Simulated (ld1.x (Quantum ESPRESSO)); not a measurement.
# An ultrasoft potential for Yb, from input to tests

Do these settings give a usable potential? It is generated, then checked for transferability, scattering, ghosts and hardness.

Method: ld1.x (Quantum ESPRESSO) 7.5, PBE, scalar-relativistic.

## Step 1: The design

The settings as typed:

* element: ytterbium (Yb, Z = 70)
* type: ultrasoft
* frozen core: [Kr] 4d10
* valence charge: 24
* reference configuration: 4f14 5s2 5p6 5d0 6s1.75 6p0.25
* partial waves: 5s (bound): rcut 1.75, rcutus 2.35 bohr; 6s (bound): rcut 1.75, rcutus 2.35 bohr; 5p (bound): rcut 1.95, rcutus 2.10 bohr; 6p (bound): rcut 1.95, rcutus 2.10 bohr; 5d (bound, empty): rcut 3.25, rcutus 4.25 bohr; 5d channel at 1.9 Ry: rcut 3.25, rcutus 4.25 bohr; 4f (bound): rcut 1.25, rcutus 1.40 bohr; 4f channel at 0.5 Ry: rcut 1.25, rcutus 1.40 bohr
* local potential: all-electron potential smoothed inside 2.20 bohr (lloc = -2)
* core correction: a·sin(br)/r model core inside 1.40 bohr
* augmentation charge: PSQ, inside the norm-conserving radii

An earlier all-electron run gives the scale for the radii.

All-electron outer shells of the reference configuration (PBE, scalar-relativistic, ld1.x):

```
shell  level (eV)  outermost node (bohr)  outermost maximum (bohr)
   4p     -338.66                   0.26                      0.48
   4d     -178.34                   0.24                      0.49
   5s      -55.35                   0.58                      1.07
   5p      -27.85                   0.62                      1.24
   6s       -4.16                   1.46                      3.24
   4f       -3.43                      –                      0.49
   6p       -1.30                   1.81                      4.60
   5d       -0.95                   0.70                      2.09
```

## Step 2: The generation run

The input, Yb.in:

```
 &input
   title='Yb', zed=70., rel=1, dft='PBE', iswitch=3,
   config='[Xe] 4f14 5d0 6s1.75 6p0.25',
   nld=4, rlderiv=4.60, eminld=-6.0, emaxld=5.0, deld=0.02
 /
 &inputp
   pseudotype=3, tm=.true., lloc=-2, rcloc=2.20,
   nlcc=.true., rcore=1.40,
   which_augfun='PSQ', rmatch_augfun_nc=.true.,
   file_pseudopw='Yb.UPF', file_wfcaegen='ae.wfc', file_wfcncgen='nc.wfc', file_beta='beta', file_chi='chi', file_wfcusgen='us.wfc'
 /
8
5S  1  0   2.00   0.00  1.75  2.35  0.0
6S  2  0   1.75   0.00  1.75  2.35  0.0
5P  2  1   6.00   0.00  1.95  2.10  0.0
6P  3  1   0.25   0.00  1.95  2.10  0.0
5D  3  2   0.00   0.00  3.25  4.25  0.0
5D  3  2   0.00   1.90  3.25  4.25  0.0
4F  4  3  14.00   0.00  1.25  1.40  0.0
4F  4  3   0.00   0.50  1.25  1.40  0.0
 &test
   configts(1)='4f14 5s2 5p6 5d0 6s1.75 6p0.25'
 /
```

Run with:

```bash
$ ld1.x < Yb.in > Yb.out
```

What the program wrote to Yb.out (without the banner and most projector matrices):

```text
     Program LD1 v.7.5
     --------------------------- All-electron run ----------------------------

     Yb
     scalar relativistic calculation

     atomic number is 70.00
     dft =PBE   lsd =0 sic =0 latt =0  beta=0.20 tr2=1.0E-14
     Exchange-correlation= PBE
                           (   1   4   3   4   0   0   0)
     mesh =1269 r(mesh) =  99.63413 a.u. xmin = -7.00 dx = 0.01250
     1 Ry =  13.60569312 eV, c = 137.03599908

     n l     nl                  e(Ry)          e(Ha)          e(eV)
     1 0     1S 1( 2.00)     -4501.5150     -2250.7575    -61246.2319
     2 0     2S 1( 2.00)      -762.6859      -381.3429    -10376.8697
     2 1     2P 1( 6.00)      -672.1192      -336.0596     -9144.6481
     3 0     3S 1( 2.00)      -171.9312       -85.9656     -2339.2435
     3 1     3P 1( 6.00)      -144.6355       -72.3178     -1967.8669
     4 0     4S 1( 2.00)       -33.8482       -16.9241      -460.5288
     4 1     4P 1( 6.00)       -24.8911       -12.4455      -338.6602
     3 2     3D 1(10.00)      -111.4292       -55.7146     -1516.0709
     5 0     5S 1( 2.00)        -4.0683        -2.0342       -55.3524
     5 1     5P 1( 6.00)        -2.0468        -1.0234       -27.8479
     4 2     4D 1(10.00)       -13.1079        -6.5540      -178.3424
     4 3     4F 1(14.00)        -0.2518        -0.1259        -3.4261
     5 2     5D 1( 0.00)        -0.0697        -0.0348        -0.9481
     6 0     6S 1( 1.75)        -0.3060        -0.1530        -4.1636
     6 1     6P 1( 0.25)        -0.0954        -0.0477        -1.2979

     final scf error:  7.3E-16 reached in  39 iterations

     Etot =  -28119.566015 Ry,  -14059.783007 Ha, -382586.185950 eV

     Ekin =   30648.206071 Ry,   15324.103035 Ha,  416990.086568 eV
     Encl =  -69222.409726 Ry,  -34611.204863 Ha, -941818.863964 eV
     Eh   =   11040.172593 Ry,    5520.086297 Ha,  150209.200330 eV
     Exc  =    -585.534953 Ry,    -292.767477 Ha,   -7966.608884 eV

     normalization and overlap integrals

     s(1S/1S) =  1.000000  <r> =   0.0197  <r2> =    0.0005  r(max) =   0.0123
     s(2S/2S) =  1.000000  <r> =   0.0833  <r2> =    0.0082  r(max) =   0.0708
     s(2P/2P) =  1.000000  <r> =   0.0741  <r2> =    0.0067  r(max) =   0.0572
     s(3S/3S) =  1.000000  <r> =   0.2167  <r2> =    0.0537  r(max) =   0.1997
     s(3P/3P) =  1.000000  <r> =   0.2162  <r2> =    0.0542  r(max) =   0.1972
     s(4S/4S) =  1.000000  <r> =   0.4879  <r2> =    0.2688  r(max) =   0.4557
     s(4P/4P) =  1.000000  <r> =   0.5182  <r2> =    0.3057  r(max) =   0.4790
     s(3D/3D) =  1.000000  <r> =   0.1961  <r2> =    0.0451  r(max) =   0.1595
     s(5S/5S) =  1.000000  <r> =   1.2082  <r2> =    1.6465  r(max) =   1.0661
     s(5P/5P) =  1.000000  <r> =   1.4501  <r2> =    2.4042  r(max) =   1.2386
     s(4D/4D) =  1.000000  <r> =   0.5601  <r2> =    0.3644  r(max) =   0.4912
     s(4F/4F) =  1.000001  <r> =   0.7904  <r2> =    0.8824  r(max) =   0.4851
     s(5D/5D) =  1.000000  <r> =   3.7509  <r2> =   18.8070  r(max) =   2.0939
     s(6S/6S) =  1.000000  <r> =   3.8967  <r2> =   17.3692  r(max) =   3.2430
     s(6P/6P) =  1.000000  <r> =   5.8072  <r2> =   39.2791  r(max) =   4.6021

     ------------------------ End of All-electron run ------------------------

     --------------------- Generating US pseudopotential ---------------------

      Generating local potential from pseudized AE potential:
      Matching radius rcloc =   2.2000
      Enforcing V''(0)=0 (lloc=-2)

      Local pseudo, rcloc= 2.174 Estimated cut-off energy=     6.86 Ry

      Computing core charge for nlcc:

       r > 1.40 : true rho core
       r < 1.40 : rho core = a sin(br)/r    a=   0.49  b=   2.04

      Integrated core pseudo-charge :   0.38
      Wfc-us  5S rcutus= 2.343  Estimated cut-off energy=    10.47 Ry
      Wfc-us  6S rcutus= 2.343  Estimated cut-off energy=    21.35 Ry
      Wfc-us  5P rcutus= 2.120  Estimated cut-off energy=    18.65 Ry
      Wfc-us  6P rcutus= 2.120  Estimated cut-off energy=    33.31 Ry
      Wfc-us  5D rcutus= 4.270  Estimated cut-off energy=     6.27 Ry
      Wfc-us  5D rcutus= 4.270  Estimated cut-off energy=     8.31 Ry
      Wfc-us  4F rcutus= 1.386  Estimated cut-off energy=    83.04 Ry
      Wfc-us  4F rcutus= 1.386  Estimated cut-off energy=   111.91 Ry

     Q pseudized with Bessel functions
     Expected ecutrho=     385.2573 due to l1=  3   l2=  3

     ------------------- End of pseudopotential generation -------------------

     [... the all-electron block is printed once more ...]


     Computing logarithmic derivative in   4.57348
     Computing logarithmic derivative in   4.57348
     Computing the partial wave expansion
     R is outside the sphere for l=    0 j= 0.00
     R is outside the sphere for l=    0 j= 0.00
     R is outside the sphere for l=    1 j= 0.00
     R is outside the sphere for l=    1 j= 0.00
     R is outside the sphere for l=    2 j= 0.00
     R is outside the sphere for l=    2 j= 0.00
     R is outside the sphere for l=    3 j= 0.00
     R is outside the sphere for l=    3 j= 0.00

     ---------------------- Testing the pseudopotential ----------------------

     Yb
     scalar relativistic calculation

     atomic number is 70.00   valence charge is 24.00
     dft =PBE   lsd =0 sic =0 latt =0  beta=0.20 tr2=1.0E-14
     mesh =1269 r(mesh) =  99.63413 xmin = -7.00 dx = 0.01250

     n l     nl             e AE (Ry)        e PS (Ry)    De AE-PS (Ry)
     4 3     4F   1(14.00)       -0.25182       -0.25179       -0.00003
     1 0     5S   1( 2.00)       -4.06832       -4.06830       -0.00003
     2 1     5P   1( 6.00)       -2.04678       -2.04676       -0.00002
     3 2     5D   1( 0.00)       -0.06969       -0.06968       -0.00001
     2 0     6S   1( 1.75)       -0.30602       -0.30601       -0.00001
     3 1     6P   1( 0.25)       -0.09539       -0.09539       -0.00000

     eps = 4.9E-15  iter = 14

     Etot =  -28119.566015 Ry,  -14059.783007 Ha, -382586.185950 eV
     Etotps =  -490.505670 Ry,    -245.252835 Ha,   -6673.669625 eV

     Ekin =      86.925672 Ry,      43.462836 Ha,    1182.684017 eV
     Encl =    -985.146344 Ry,    -492.573172 Ha,  -13403.598834 eV
     Ehrt =     478.815568 Ry,     239.407784 Ha,    6514.617683 eV
     Ecxc =     -44.712046 Ry,     -22.356023 Ha,    -608.338376 eV
     (Ecc =      -0.234662 Ry,      -0.117331 Ha,      -3.192746 eV)
     Epseu=     -26.388521 Ry,     -13.194260 Ha,    -359.034115 eV

     ---------------------- End of pseudopotential test ----------------------
```

It took 3.6 s on 1 thread of Neoverse-V1, shared host. This counts the later configuration tests of the new file too.

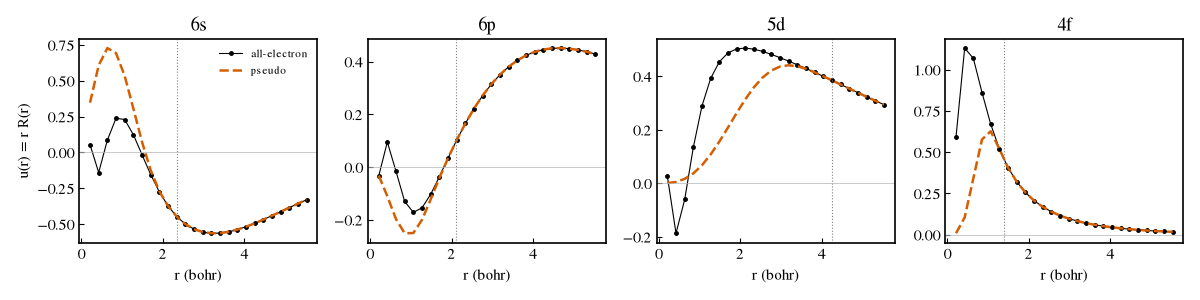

Bound waves of the atom and their pseudo partners (6s, 6p, 5d, 4f), with the matching radii dotted. The curves join 26 sampled radii, too few to resolve the innermost nodes.

(Part 1 of 2 ends here.)
